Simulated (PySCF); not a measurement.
**NMR shielding calculation of C$_{6}$H$_{12}$O$_{2}$**

- system: C$_{6}$H$_{12}$O$_{2}$
- method: GIAO PBE0/pcSseg-1 NMR shielding, non-relativistic, gas phase (PySCF 2.14.0)

The geometry comes from this level: GFN2-xTB. Figures and captions count atoms from 1; the log counts them from 0 in places.

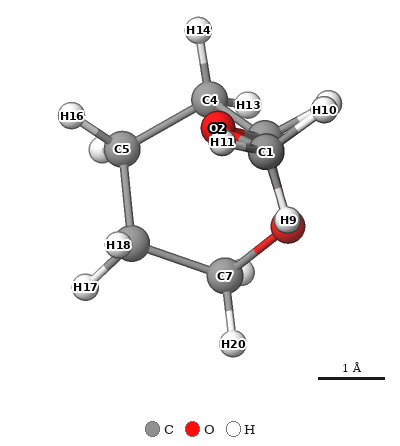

Figure 1. The structure (ball-and-stick view, seen at a tilt; atoms are numbered from 1 in the order of the input). Bond lengths as drawn: C–C 1.52 to 1.54 Å, C–H 1.09 to 1.11 Å and C–O 1.40 to 1.42 Å.

Key numbers:

| quantity | value |
| --- | --- |
| outcome | converged |
| total energy | −385.803615 hartree |
| HOMO | −7.46 eV |
| LUMO | 1.41 eV |
| dipole moment | 0.51 D |
| isotropic shielding, C | 84.6 to 168.7 ppm |
| isotropic shielding, O | 251.0 to 267.0 ppm |
| isotropic shielding, H | 27.0 to 30.5 ppm |
| hardware | 1 CPU thread, shared host |
| wall time | 25 s |
| peak memory | 0.82 GiB |

Input:
```
{"job": {"kind": "nmr", "xc": "PBE0", "basis": "pcSseg-1", "pop": false}, "charge": 0, "multiplicity": 1}
C      2.508553    -0.755886     0.282066
O      1.363885    -0.041475     0.686668
C      0.714137     0.629996    -0.363921
C     -0.388153     1.496113     0.242492
C     -1.424810     0.623257     0.964244
C     -1.452519    -0.785497     0.360402
C     -1.101051    -0.719487    -1.119519
O      0.223955    -0.252186    -1.339050
H      2.258552    -1.502173    -0.477839
H      3.266674    -0.075778    -0.125353
H      2.894169    -1.246932     1.173094
H      1.452458     1.255067    -0.901061
H     -0.851874     2.051602    -0.574012
H      0.065828     2.207485     0.930356
H     -2.407731     1.089937     0.877482
H     -1.175388     0.554302     2.022300
H     -2.435529    -1.240777     0.483216
H     -0.714287    -1.412675     0.861319
H     -1.806836    -0.058126    -1.643606
H     -1.144407    -1.708890    -1.583328
```

The first line tells a small driver script what to run in PySCF; the rest is the geometry in Å.

Launched with:
```bash
OMP_NUM_THREADS=1 python <driver script> task.json out
```

The program's output:
```
coarse grid: 16128 points
cycle   1  E = -385.6256655980  dE =  1.062e+00  |g| = 7.486e-01  |ddm| = 3.833e+00
cycle   2  E = -385.5426136639  dE =  8.305e-02  |g| = 1.025e+00  |ddm| = 1.314e+00
cycle   3  E = -385.7311324778  dE = -1.885e-01  |g| = 7.886e-02  |ddm| = 8.177e-01
cycle   4  E = -385.7320972856  dE = -9.648e-04  |g| = 3.273e-02  |ddm| = 6.961e-02
cycle   5  E = -385.7323301219  dE = -2.328e-04  |g| = 7.586e-03  |ddm| = 2.927e-02
cycle   6  E = -385.7323410756  dE = -1.095e-05  |g| = 2.101e-03  |ddm| = 7.058e-03
cycle   7  E = -385.7323419017  dE = -8.261e-07  |g| = 5.289e-04  |ddm| = 1.908e-03
final grid: 154128 points
cycle   8  E = -385.8035718258  dE = -4.247e-05  |g| = 1.493e-02  |ddm| = 3.431e-02
cycle   9  E = -385.8035329821  dE =  3.884e-05  |g| = 2.104e-02  |ddm| = 2.204e-02
cycle  10  E = -385.8036144766  dE = -8.149e-05  |g| = 1.283e-03  |ddm| = 1.304e-02
cycle  11  E = -385.8036148200  dE = -3.434e-07  |g| = 2.466e-04  |ddm| = 1.196e-03
cycle  12  E = -385.8036148302  dE = -1.014e-08  |g| = 1.008e-04  |ddm| = 2.590e-04
cycle  13  E = -385.8036148318  dE = -1.643e-09  |g| = 3.724e-05  |ddm| = 9.982e-05
cycle  14  E = -385.8036148321  dE = -2.483e-10  |g| = 6.453e-06  |ddm| = 3.187e-05
```

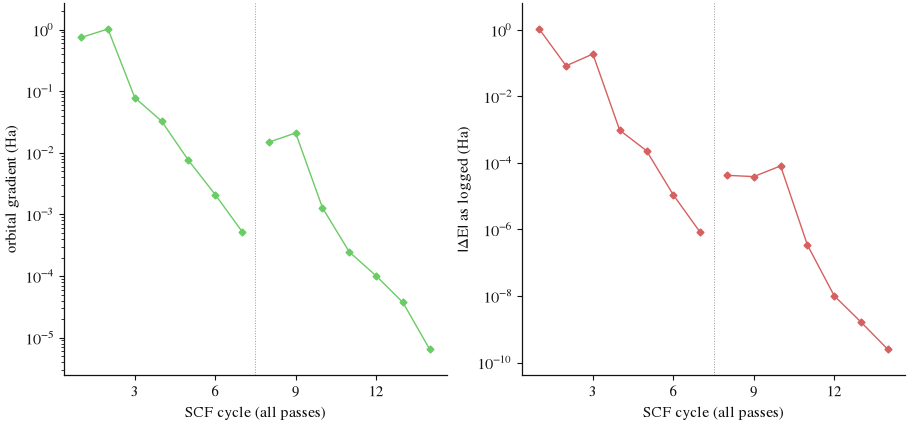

Figure 2. Convergence of the self-consistent field: orbital gradient and size of the energy change against the SCF cycle. The dotted line marks the change from a coarse to the final integration grid. The first 7 cycles use a coarse grid, the final grid takes over at cycle 8, and the field converges after 14 cycles in all.

```
converged SCF energy = -385.8036148321

GIAO shielding tensors (ppm)
atom      isotropic    diamagn.    paramagn.     s11        s22        s33       span
  0 C      131.231     243.854    -112.623     96.897    113.924    182.871     85.974
  1 O      250.996     400.840    -149.845    177.007    260.587    315.393    138.386
  2 C       84.647     244.647    -160.000     60.583     83.911    109.448     48.865
  3 C      158.197     248.709     -90.512    150.808    153.893    169.890     19.082
  4 C      168.689     246.381     -77.692    163.539    167.575    174.953     11.414
  5 C      161.973     248.856     -86.883    153.376    165.547    166.996     13.619
  6 C      121.166     243.165    -121.999     97.812    106.303    159.384     61.572
  7 O      266.985     399.119    -132.134    221.773    272.611    306.570     84.797
  8 H       27.713      29.927      -2.214     22.934     26.616     33.590     10.655
  9 H       28.676      28.537       0.138     24.519     26.082     35.426     10.907
 10 H       28.071      28.746      -0.675     23.901     25.746     34.567     10.665
 11 H       26.964      31.316      -4.352     24.036     25.578     31.279      7.243
 12 H       30.004      30.929      -0.925     26.137     27.710     36.165     10.028
 13 H       29.901      30.372      -0.471     25.976     27.571     36.155     10.179
 14 H       30.203      29.548       0.655     25.112     28.317     37.179     12.066
 15 H       29.808      30.244      -0.436     25.936     27.033     36.455     10.518
 16 H       30.464      29.572       0.893     25.494     28.090     37.809     12.314
 17 H       29.302      31.711      -2.410     25.635     28.342     33.928      8.294
 18 H       27.895      29.929      -2.033     23.575     26.464     33.648     10.073
 19 H       27.732      29.097      -1.365     23.041     26.623     33.533     10.492
```

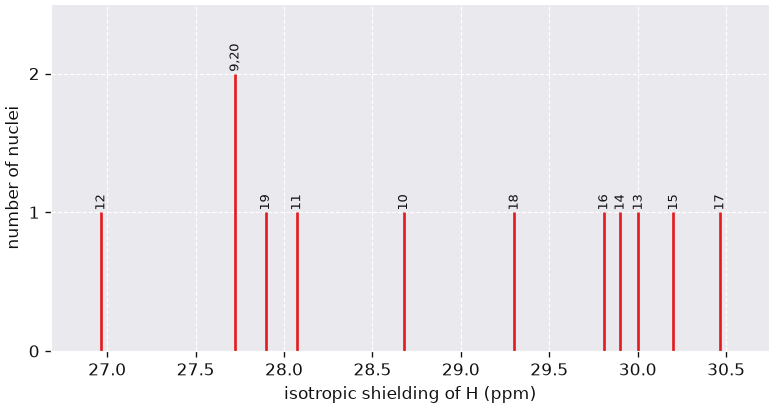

Figure 3. Isotropic shieldings of the hydrogen nuclei in this fixed geometry, labelled by atom number; shielding grows to the right, so chemical shift grows to the left. The least shielded is H12 (27.0 ppm), the most shielded H17 (30.5 ppm).

Hardware: one thread of AMD EPYC 7B13. The machine was shared with other jobs.
